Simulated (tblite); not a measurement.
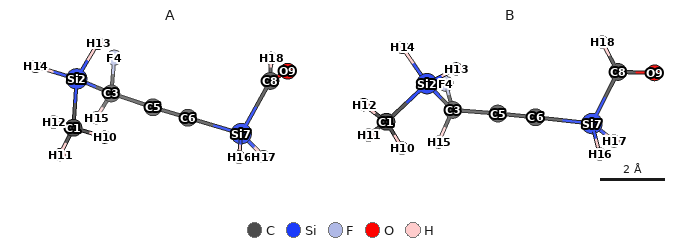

Two geometries of C5H9FOSi2, drawn at one scale. One is the start of a relaxation, the other its converged end. The picture is a ball-and-stick view, seen at a tilt.

These are results of GFN2-xTB geometry optimisation, gas phase in tblite 0.8.0, not measurements. 

### Which geometry has the lower energy?

Structure A is the relaxed one. The atom that moves furthest after the best rigid fit is H10 (1.39 Å). By element the largest moves are H 1.39 Å, O 1.10 Å, C 0.90 Å, F 0.87 Å, Si 0.50 Å. Among the contacts that change: Si2–C3 1.844 → 1.942 Å, Si7–C8 1.852 → 1.922 Å, C8–H18 1.077 → 1.113 Å, C8–O9 1.238 → 1.204 Å. Among the angles between lasting bonds that change: C3–Si2–H13 114.9° → 107.0°, H16–Si7–H17 106.0° → 113.4°, C1–Si2–H14 105.2° → 112.5°. Among other motions, groups turn about Si2–C3 by about 60°, Si7–C8 by about 40°. The energy falls by 11.4 kcal/mol in 223 geometry steps. Cost: 1.7 s on 1 thread of Arm Neoverse V2, on a shared host.
